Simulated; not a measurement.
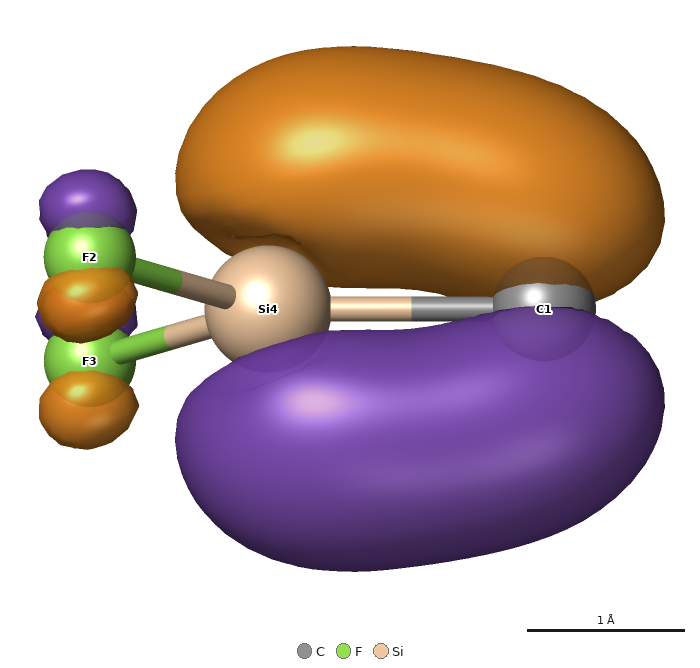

Figure. CF₂Si (SMILES [C]#[Si-](F)F) (charge −1, doublet). The HOMO (β) at ±0.15 Å⁻³ᐟ² (orange and purple are the two phases), seen from one side.

Geometry: BLYP-D3(BJ)/def2-SVPD.

Theory: isolated molecule in a Gaussian basis; Kohn-Sham density functional theory, functional PBE0.

Input

```
crystal:
  periodic: [false, false, false]
  atoms:
    - symbol: C
      position_ang: [1.468203, -1.258791, 0.192493]
    - symbol: F
      position_ang: [0.168894, 1.394086, -0.960509]
    - symbol: F
      position_ang: [1.067242, 1.634076, 1.427046]
    - symbol: Si
      position_ang: [0.952260, 0.424050, 0.217100]
basis:
  gaussian:
    orbitals: def2-TZVPD
total_charge: -1
magnetization:
  spin_polarized: true
  initial_magnetization: 1
hamiltonian:
  xc: {name: PBE0}
output:
  forces: true
  orbitals: {seedname: orbitals}
```

Run with:

```sh
dft run input.yaml --threads 1 --pin off --max-ram 2610MiB --events-out events.jsonl --progress --plain --runs-dir runs
```

**Describe this orbital and give its energy.**

It lies mainly on C1 (about 50 %) and Si4 (about 45 %); it changes sign across the molecular plane (π type); π-bonding across C1–Si4. Its energy is −0.45 eV.

The run behind this (4 atoms in its input) took 30 s on one thread of AMD EPYC (Zen 3). The host was shared with other jobs. The program was a development build.
